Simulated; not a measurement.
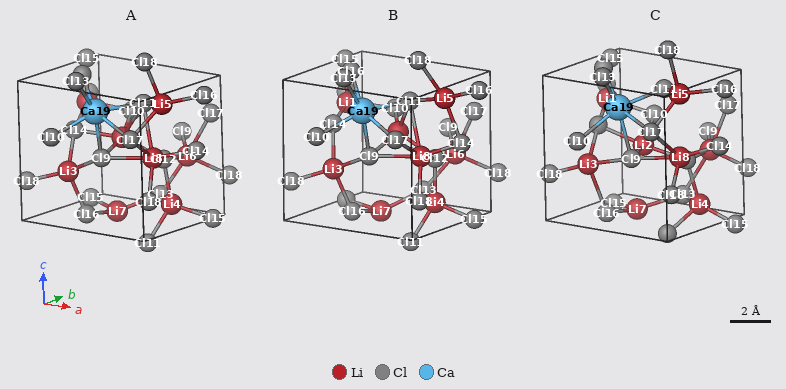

3 geometries from one relaxation of an amorphous cell of composition Li8CaCl10 (coarse preliminary run), in shuffled order. The picture is a ball-and-stick view of the cell of the calculation (origin shifted), seen from a free direction.

Case: the quenched liquid.

Level of theory: DFT PBE, scalar-relativistic, plane waves, PAW. Settings: plane-wave cutoff 420 eV; k-point mesh 1 × 1 × 1; occupations gaussian; smearing width 0.1 eV; mesh shifted by (0.25, 0.25, 0.25); no spin polarisation; cell and atoms relaxed; force threshold 0.04 eV/Å; at most 70 steps.

**Order the frames from highest to lowest energy.**

C, A, B. They are steps 0, 9, 21, at +52.7 meV per atom, +6.4 meV per atom relative to the last. After 17 accepted moves (21 points after the start) the energy has fallen by 52.7 meV per atom. The largest force component goes from 0.75 to 0.011 eV/Å. The pressure goes from 0.24 to 0.01 GPa. The line search rejected the trial steps at points 4, 10, 18 of the run, counted from 0. At 1 point the geometry stayed and the basis and grid were re-selected for the new cell (energy shift of less than 0.05 meV per atom at most each time). The largest move relative to the cell is that of Li2, 1.05 Å along [2 0 3]. Largest moves by element: Li 1.05 Å, Cl 0.57 Å, Ca 0.29 Å. Cell: a 7.624 → 7.903 Å (+3.7 %), b 7.327 → 7.253 Å (−1.0 %), c 7.686 → 7.441 Å (−3.2 %), α 92.3° → 90.6°, β 90.6° → 89.7°, γ 92.9° → 90.0°. Volume −0.4 %. Among the contacts that change: Li2–Cl11 3.904 → 2.473 Å, Li5–Cl15 3.711 → 2.497 Å, Li5–Cl14 3.469 → 2.527 Å, Li2–Cl14 2.547 → 3.478 Å. New near contacts form: Li2–Cl11 (3.90 → 2.47 Å), Li5–Cl14 (3.47 → 2.53 Å), Li5–Cl15 (3.71 → 2.50 Å), Li7–Cl10 (3.23 → 2.47 Å). Near contacts open: Li2–Cl14 (2.55 → 3.48 Å), Li5–Cl17 (2.49 → 3.39 Å). Bond angles that change, for instance: Cl11–Li5–Cl16 134.6° → 170.9°, Cl11–Li4–Cl12 107.0° → 139.0°, Li4–Cl11–Ca19 161.0° → 133.0°.

Limits of the set-up: the periodic images lie only 7.3 Å apart, so the values are limited by the cell's size.

Timing: the PBE cell relaxation behind this (19 atoms in its input) needed 1.9 min of wall time on 2 threads of Arm Neoverse N1, with a peak memory of 0.51 GiB. The command was `dft run input.yaml --threads 2 --pin off --max-ram 5120MiB --backend cpu --events-out ev --progress --plain --runs-dir out`. The host was shared with other jobs. The program was a development build.
